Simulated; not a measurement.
## K8Nb8O24H: single-point calculation (part 1 of 2)

System: K8Nb8O24H (defect cell, 41 atoms in the cell).
Method: DFT, HSE06, PAW, plane waves (unnamed code).

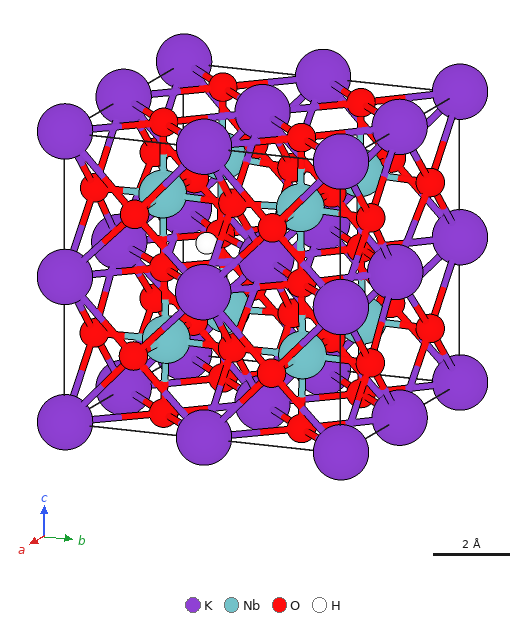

*The structure (ball-and-stick view of the cell of the calculation, seen slightly off an axis).*

**Key numbers**

- outcome: converged
- electrons treated: 321
- free energy: −62414.0250 eV
- Fermi energy: 11.065 eV
- net moment of the cell: 1.00 μB
- largest force (length of the vector): 0.813 eV/Å
- hardware: 8 threads of Arm Neoverse-V1, 14 GiB of memory available, shared host
- wall time: 4.4 min (CPU time 32 min)
- peak memory: 2.4 GiB

**Remarks**

Warnings of the run: the gap may close elsewhere in the zone; the state was not tested for a lower one. The k-point mesh is coarse for a cell of this size, so the results may not be converged.

**Input**
```yaml
crystal:
  lattice:
    - [7.972960, 0.000000, 0.000000]
    - [0.000000, 7.972960, 0.000000]
    - [0.000000, 0.000000, 7.972960]
  atoms:
    - { symbol: K, position: [0.992019, 0.998951, 0.001586] }
    - { symbol: K, position: [0.996705, 0.000499, 0.502450] }
    - { symbol: K, position: [0.990385, 0.501753, 0.000533] }
    - { symbol: K, position: [0.995460, 0.501002, 0.501456] }
    - { symbol: K, position: [0.498682, 0.998508, 0.002104] }
    - { symbol: K, position: [0.503149, 0.984434, 0.502673] }
    - { symbol: K, position: [0.497239, 0.501142, 0.001106] }
    - { symbol: K, position: [0.502737, 0.516790, 0.500985] }
    - { symbol: Nb, position: [0.240015, 0.258613, 0.238087], spin: 0.25 }
    - { symbol: Nb, position: [0.239220, 0.242403, 0.761456], spin: 0.25 }
    - { symbol: Nb, position: [0.254684, 0.758608, 0.254136] }
    - { symbol: Nb, position: [0.240778, 0.742343, 0.755580] }
    - { symbol: Nb, position: [0.742252, 0.257762, 0.252895] }
    - { symbol: Nb, position: [0.739365, 0.243948, 0.750963] }
    - { symbol: Nb, position: [0.756301, 0.757588, 0.254697] }
    - { symbol: Nb, position: [0.742107, 0.744043, 0.756189] }
    - { symbol: O, position: [0.243625, 0.247878, 0.999977] }
    - { symbol: O, position: [0.263154, 0.247091, 0.499668], spin: 0.25 }
    - { symbol: O, position: [0.245185, 0.749206, 0.998663] }
    - { symbol: O, position: [0.245655, 0.749669, 0.498497] }
    - { symbol: O, position: [0.745158, 0.249517, 0.999524] }
    - { symbol: O, position: [0.742379, 0.249241, 0.499660] }
    - { symbol: O, position: [0.745763, 0.749283, 0.998793] }
    - { symbol: O, position: [0.746728, 0.749688, 0.498372] }
    - { symbol: O, position: [0.995731, 0.248386, 0.255973] }
    - { symbol: O, position: [0.999137, 0.253878, 0.744500] }
    - { symbol: O, position: [0.994306, 0.748012, 0.248057] }
    - { symbol: O, position: [0.997694, 0.752673, 0.749350] }
    - { symbol: O, position: [0.491529, 0.248338, 0.254922] }
    - { symbol: O, position: [0.494988, 0.253049, 0.746507] }
    - { symbol: O, position: [0.494049, 0.747780, 0.248341] }
    - { symbol: O, position: [0.498171, 0.752385, 0.749397] }
    - { symbol: O, position: [0.242334, 0.998785, 0.247495] }
    - { symbol: O, position: [0.249026, 0.002022, 0.751232] }
    - { symbol: O, position: [0.240723, 0.497962, 0.247196] }
    - { symbol: O, position: [0.248519, 0.500484, 0.750214] }
    - { symbol: O, position: [0.743655, 0.997750, 0.249033] }
    - { symbol: O, position: [0.749092, 0.001572, 0.749652] }
    - { symbol: O, position: [0.743151, 0.498606, 0.248841] }
    - { symbol: O, position: [0.748700, 0.502275, 0.749074] }
    - { symbol: H, position: [0.386178, 0.251199, 0.497582], spin: 0.25 }
  symmetry: { detect: false }
kpoints:
  mp_grid: { grid: [1, 1, 1], shift: [0.25, 0.25, 0.25] }
hamiltonian:
  xc: hse06
magnetization:
  spin_polarized: true
scf:
  occupations: { method: fermi_dirac, width: 0.01 }
output:
  forces: true
  eigenvalues: true
  populations: true
  eigenstates: { kpoints: [[0.25, 0.25, 0.25]], e_range: [-6.0, 6.0], localisation: true }
  write_density: true
  write_potential: true
  elf: true
  volumetric_format: npy
```

Launched with:
```bash
dft run in.yaml --threads 8 --pin off --max-ram 13300MiB --runs-dir r --events-out ev --progress --plain
```

**What the program printed**
```
Pseudopotentials: kind: paw
Functional definition: HSE06
  parameter a = 0.25
  parameter omega = 0.11/bohr
  exchange = pbe_x - a*pbe_x_sr(omega) + a*exact_x_sr(omega)
  correlation = pbe_c
Crystal: 41 atoms, lattice volume = 506.826 Å³
Basis set: ecut = 420 eV, 9843 PW (Γ), exchange–correlation on 108×108×108 points (8 copies of the dense FFT grid, shifted against one another)
Bands: 202, of which v1, the nominal top of the filled ones, is band 161 counted from 1 (160 counted from 0)
Symmetry: 1 space group operations
k-points: 1
Non-local potential: K, projectors of the file, l = 0: 3, l = 1: 2, l = 2: 2
Non-local potential: Nb, projectors of the file, l = 0: 3, l = 1: 2, l = 2: 2, l = 3: 1
Non-local potential: O, projectors of the file, l = 0: 2, l = 1: 2, l = 2: 1
Non-local potential: H, projectors of the file, l = 0: 2, l = 1: 1
PAW form: soft (Blöchl's): semilocal exchange-correlation on the pseudo side does not see the compensation charge
PAW frozen core: K, regenerated for the run's functional, and the local potential with it (the file was generated under x = pbe(κ = 0.804, μ = 0.2195149727645171), c = pbe(β = 0.06672455060314922))
PAW frozen core: Nb, regenerated for the run's functional, and the local potential with it (the file was generated under x = pbe(κ = 0.804, μ = 0.2195149727645171), c = pbe(β = 0.06672455060314922))
PAW frozen core: O, regenerated for the run's functional, and the local potential with it (the file was generated under x = pbe(κ = 0.804, μ = 0.2195149727645171), c = pbe(β = 0.06672455060314922))
PAW one-centre angular grid: K, 110 points (default); XC on 64 Gauss nodes
PAW one-centre angular grid: Nb, 590 points (default); XC on 64 Gauss nodes
PAW one-centre angular grid: O, 110 points (default); XC on 96 Gauss nodes
PAW one-centre angular grid: H, 110 points (default); XC on 64 Gauss nodes
Initial density: superposition of atomic densities (chi_scale 0.1, normalization cell, long waves kept (reshape's long-wave potential 0.05 eV rms))
Starting moments: Σ|m| = 1 μB on 4 of 41 sites
Initial wavefunctions: pseudopotential atomic-orbital guess
Functional: x = pbe(κ = 0.804, μ = 0.2195149727645171), c = pbe(β = 0.06672455060314922), warm-up for x = pbe(κ = 0.804, μ = 0.2195149727645171) + 0.25 (exact − pbe) at short range (hse, ω = 0.20786987370883472 Å⁻¹), c = pbe(β = 0.06672455060314922); HSE06 as pw.x's `hse` composes it (authors' and Libxc's form: `xc: wpbeh`)
iter 1 solved again at ethr=1.29e-2 eV; its pass at ethr=1.00e-1 eV (dr2=4.16e1 eV) is discarded
SCF iter   1: F=—  HF=-62406.145303 eV  |F-HF|=—  |Δ(HF+E_count)|=         —  Δρ=3.94e-2 (↑3.94e-2 ↓3.87e-2)  dr2=4.20e1  dr2_m=1.39e-1  M=0.252 μB ∫|m|=0.361 μB  β_m=0.30  ethr=1.29e-2  ⟨swp⟩=9.5  Hψ=2083  notcnv=0
preconditioner: auto → Kerker (q_TF=auto, 2.528 Å⁻¹)  [metal: Δε(μ)=0.010 eV  Ē_g=13.904 eV  σ=0.010 eV  W_gap=0.25  n_scr=146 (ndim 8)  ℏωp=25.6 eV  f_vac=0.000  D(μ)=47.25/eV (n_scr^D=618)]
spin=Collinear: Kerker preconditioning applied to the charge; magnetization (m = ρ↑ − ρ↓) channel mixes plain (no charge-response kernel on spin).
SCF iter   2: F=—  HF=-62400.105975 eV  |F-HF|=—  |Δ(HF+E_count)|=    6.04e0  Δρ=2.67e-2 (↑2.65e-2 ↓2.67e-2)  dr2=1.94e1  dr2_m=7.44e-2  M=0.613 μB ∫|m|=0.674 μB  β_m=0.30  ethr=1.29e-2  ⟨swp⟩=5.5  Hψ=840  notcnv=0  defer=4
preconditioner: auto → none  [insulator: Δε(μ)=0.028 eV  Ē_g=13.462 eV  σ=0.010 eV  W_gap=0.61  n_scr=146 (ndim 8)  ℏωp=25.6 eV  f_vac=0.000  D(μ)=31.37/eV (n_scr^D=340)]
SCF iter   3: F=—  HF=-62395.037600 eV  |F-HF|=—  |Δ(HF+E_count)|=    5.07e0  Δρ=1.14e-2 (↑1.14e-2 ↓1.11e-2)  dr2=1.95e0  dr2_m=5.62e-2  M=0.948 μB ∫|m|=0.999 μB  β_m=0.30  ethr=6.03e-3  ⟨swp⟩=8.0  Hψ=1073  notcnv=0
SCF iter   4: F=—  HF=-62394.985739 eV  |F-HF|=—  |Δ(HF+E_count)|=   5.19e-2  Δρ=9.23e-3 (↑9.23e-3 ↓6.43e-3)  dr2=2.60e0  dr2_m=5.50e-2  M=0.821 μB ∫|m|=0.926 μB  β_m=0.30  ethr=6.07e-4  ⟨swp⟩=9.0  Hψ=1113  notcnv=0  defer=2
SCF iter   5: F=—  HF=-62394.816825 eV  |F-HF|=—  |Δ(HF+E_count)|=   1.69e-1  Δρ=5.69e-3 (↑5.69e-3 ↓4.46e-3)  dr2=3.42e-1  dr2_m=3.46e-2  M=0.995 μB ∫|m|=1.080 μB  β_m=0.30  ethr=6.07e-4  ⟨swp⟩=8.0  Hψ=937  notcnv=0  defer=2
SCF iter   6: F=—  HF=-62394.866841 eV  |F-HF|=—  |Δ(HF+E_count)|=   5.00e-2  Δρ=4.29e-3 (↑4.29e-3 ↓2.66e-3)  dr2=3.91e-1  dr2_m=1.86e-2  M=0.997 μB ∫|m|=1.082 μB  β_m=0.30  ethr=1.06e-4  ⟨swp⟩=8.0  Hψ=964  notcnv=0  defer=2
SCF iter   7: F=—  HF=-62394.862789 eV  |F-HF|=—  |Δ(HF+E_count)|=   4.05e-3  Δρ=3.44e-3 (↑3.44e-3 ↓1.71e-3)  dr2=1.18e-1  dr2_m=1.74e-2  M=1.000 μB ∫|m|=1.119 μB  β_m=0.30  ethr=1.06e-4  ⟨swp⟩=7.0  Hψ=906  notcnv=0  defer=2
iter 8 solved again at ethr=3.08e-6 eV; its pass at ethr=3.69e-5 eV (dr2=9.90e-3 eV) is discarded
SCF iter   8: F=—  HF=-62394.861825 eV  |F-HF|=—  |Δ(HF+E_count)|=   9.64e-4  Δρ=1.68e-3 (↑1.68e-3 ↓9.31e-4)  dr2=9.89e-3  dr2_m=6.04e-3  M=1.000 μB ∫|m|=1.116 μB  β_m=0.30  ethr=3.08e-6  ⟨swp⟩=6.5  Hψ=1738  notcnv=0  defer=2
SCF iter   9: F=—  HF=-62394.865527 eV  |F-HF|=—  |Δ(HF+E_count)|=   3.70e-3  Δρ=9.95e-4 (↑9.95e-4 ↓7.41e-4)  dr2=1.69e-3  dr2_m=2.99e-3  M=1.000 μB ∫|m|=1.124 μB  β_m=0.30  ethr=3.08e-6  ⟨swp⟩=8.0  Hψ=988  notcnv=0  defer=2
Mixer restart at iter 9: flushing history
spin-set hold released at iteration 9 (site moments contracting): the magnetisation degrees of freedom join the quasi-Newton model from the next iteration; the mixer history was flushed
SCF iter  10: F=—  HF=-62394.867342 eV  |F-HF|=—  |Δ(HF+E_count)|=   1.81e-3  Δρ=7.30e-4 (↑7.30e-4 ↓5.37e-4)  dr2=7.26e-4  dr2_m=1.66e-3  M=1.000 μB ∫|m|=1.132 μB  β_m=0.47  ethr=5.27e-7  ⟨swp⟩=6.0  Hψ=894  notcnv=0  defer=2
SCF iter  11: F=—  HF=-62394.869483 eV  |F-HF|=—  |Δ(HF+E_count)|=   2.14e-3  Δρ=7.30e-4 (↑7.30e-4 ↓3.57e-4)  dr2=5.13e-3  dr2_m=1.09e-3  M=1.000 μB ∫|m|=1.148 μB  β_m=0.20  ethr=2.26e-7  ⟨swp⟩=6.0  Hψ=1085  notcnv=0  defer=2  recentre
SCF iter  12: F=—  HF=-62394.869068 eV  |F-HF|=—  |Δ(HF+E_count)|=   4.14e-4  Δρ=4.29e-4 (↑4.29e-4 ↓3.97e-4)  dr2=1.47e-3  dr2_m=6.33e-4  M=1.000 μB ∫|m|=1.143 μB  β_m=0.30  ethr=2.26e-7  ⟨swp⟩=6.0  Hψ=1003  notcnv=0  defer=1
SCF iter  13: F=—  HF=-62394.870102 eV  |F-HF|=—  |Δ(HF+E_count)|=   1.03e-3  Δρ=1.51e-4 (↑1.51e-4 ↓1.02e-4)  dr2=1.77e-4  dr2_m=5.35e-5  M=1.000 μB ∫|m|=1.165 μB  β_m=0.31  ethr=2.26e-7  ⟨swp⟩=4.0  Hψ=1000  notcnv=0  defer=1
SCF iter  14: F=—  HF=-62394.870106 eV  |F-HF|=—  |Δ(HF+E_count)|=   4.22e-6  Δρ=8.54e-5 (↑8.54e-5 ↓7.37e-5)  dr2=2.90e-5  dr2_m=2.28e-5  M=1.000 μB ∫|m|=1.167 μB  β_m=0.41  ethr=5.51e-8  ⟨swp⟩=3.0  Hψ=731  notcnv=0
SCF iter  15: F=—  HF=-62394.870122 eV  |F-HF|=—  |Δ(HF+E_count)|=   1.63e-5  Δρ=5.41e-5 (↑5.41e-5 ↓3.34e-5)  dr2=2.74e-5  dr2_m=6.54e-6  M=1.000 μB ∫|m|=1.169 μB  β_m=0.37  ethr=9.04e-9  ⟨swp⟩=3.0  Hψ=921  notcnv=0
SCF iter  16: F=-62394.870122 eV  HF=-62394.870123 eV  |F-HF|=3.63e-7  |Δ(HF+E_count)|=   1.29e-7  Δρ=2.49e-5 (↑2.49e-5 ↓2.16e-5)  dr2=2.35e-6  dr2_m=2.14e-6  M=1.000 μB ∫|m|=1.170 μB  ethr=8.54e-9  ⟨swp⟩=3.0  Hψ=747  notcnv=0
SCF 1 stopped early in 16 iterations: F = -62394.870122 eV  dr2 = 2.35e-6
  greatest PAW one-centre occupation: 0.999 electrons in one spin orbital (limit 2), on the Nb atom at site 15 (counted from 0), in its partial waves of l = 0
Initial density: handed on by an earlier stage of this run
Starting moments: Σ|m| = 1 μB on 4 of 41 sites; this step starts from the density that it was given
Initial wavefunctions: those handed on with the density
Functional: x = pbe(κ = 0.804, μ = 0.2195149727645171) + 0.25 (exact − pbe) at short range (hse, ω = 0.20786987370883472 Å⁻¹), c = pbe(β = 0.06672455060314922); HSE06 as pw.x's `hse` composes it (authors' and Libxc's form: `xc: wpbeh`)
Exchange kernel: α = 0.2500, screened, ω = 0.2079 Å⁻¹, Wigner–Seitz truncation, v(0) = 776.4164 eV·Å³, q-mesh 1×1×1, nearest image of the exchange supercell L = 7.97 Å, pair-density grid 40×40×40, without the augmentation charges, whose exchange is taken in its separable form (sized by the pseudopotential files, 54×54×54 at the most)
Frozen-core exchange: fock
preconditioner: auto → none  [insulator: Δε(μ)=0.654 eV  Ē_g=15.127 eV  σ=0.010 eV  W_gap=1.00  n_scr=146 (ndim 8)  ℏωp=25.6 eV  f_vac=0.015  D(μ)=0.00/eV (n_scr^D=0)]
SCF iter  10: F=-62414.026827 eV  HF=-62414.026835 eV  |F-HF|=8.28e-6  |Δ(HF+E_count)|=   2.68e-6  Δρ=5.04e-5 (↑5.04e-5 ↓3.02e-5)  dr2=1.88e-5  dr2_m=4.78e-6  M=1.000 μB ∫|m|=1.303 μB  ethr=7.32e-9  ⟨swp⟩=5.0  Hψ=1204  notcnv=0
SCF 2 stopped early in 10 iterations: F = -62414.026827 eV  dr2 = 1.88e-5
  Residual-converged pass: ⟨swp⟩=3.0  Hψ=981  notcnv=0  max |occ|·‖R‖ = 6.2e-6 eV (tolerance 6.7e-6 eV)  dr2=1.88e-5  dr2_m=4.78e-6  dr2_onsite=1.38e-6  max |Δocc| = 1.9e-22
  greatest PAW one-centre occupation: 1.000 electrons in one spin orbital (limit 2), on the Nb atom at site 15 (counted from 0), in its partial waves of l = 0
hybrid outer 1: dexx = +2.432e-1 eV, tail = 1.53e-4 eV
```
